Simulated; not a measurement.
Single-point calculation, with input and output: C₂H₃AlClFO

- system: C₂H₃AlClFO
- method: RKS r2SCAN50/def2-mTZVP

The geometry comes from this level: PBE0-D4/def2-TZVP.

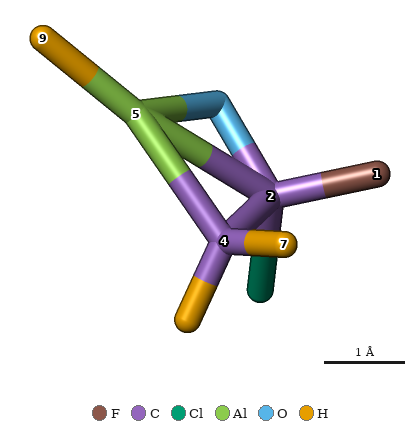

*The input geometry (stick view, seen at a tilt; atoms are numbered from 1 in the order of the input). Sticks mark near contacts.*

## Input file
```yaml
crystal:
  periodic: [true, true, true]
  atoms:
    - {symbol: F, position_ang: [1.101112, -1.142811, 1.249265]}
    - {symbol: C, position_ang: [0.821115, -0.248915, 0.265223]}
    - {symbol: Cl, position_ang: [2.257366, -0.236597, -0.830274]}
    - {symbol: C, position_ang: [-0.480955, -0.613040, -0.475206]}
    - {symbol: Al, position_ang: [-0.978057, 1.140403, 0.202830]}
    - {symbol: O, position_ang: [0.644213, 0.994571, 0.819936]}
    - {symbol: H, position_ang: [-0.933794, -1.507522, -0.048749]}
    - {symbol: H, position_ang: [-0.342011, -0.755996, -1.543885]}
    - {symbol: H, position_ang: [-2.000390, 2.323607, 0.343860]}
basis:
  gaussian: {orbitals: def2-mTZVP}
hamiltonian: {xc: {name: r2SCAN50}, pseudopotentials: {relativity: scalar}}
```

Launched with:
```bash
dft run in.yaml --threads 4 --pin off --events-out ev --progress --plain --max-ram 10444MiB
```

## Output
```
Error: YAML parse error: error: line 2 column 3: crystal: missing field `lattice` (a structure is typed as `lattice` and `atoms`, a molecule's as `atoms` in Å alone, or read from a run's directory, `checkpoint`)
 --> <input>:2:3
  |
1 | crystal:
2 |   periodic: [true, true, true]
  |   ^ crystal: missing field `lattice` (a structure is typed as `lattice` and `atoms`, a molecule's as `atoms` in Å alone, or read from a run's directory, `checkpoint`)
3 |   atoms:
4 |     - {symbol: F, position_ang: [1.101112, -1.142811, 1.249265]}
  |
```

## What the run reported

```csv
quantity,value
outcome,refused by the program
hardware,"4 threads of Intel Xeon, 15 GiB of memory available, shared host"
```

## Diagnosis

A setting was made wrong on purpose: periodic. The program refused the input: “YAML parse error: error: line 2 column 3: crystal: missing field `lattice` (a structure is typed as `lattice` and `atoms`, a molecule's as `atoms` in Å alone, or read from a run's directory, `checkpoint`) --> <input>:2:3 | 1 | crystal: 2 | periodic: [true, true, true] | ^ crystal: missing field `lattice` (a structure …”

Time and hardware: the run behind this (9 atoms in its input) lasted 0.05 s of wall time on 4 threads of Intel Xeon 6975P-C. The machine was shared, so the time is rough. The program was a development build.
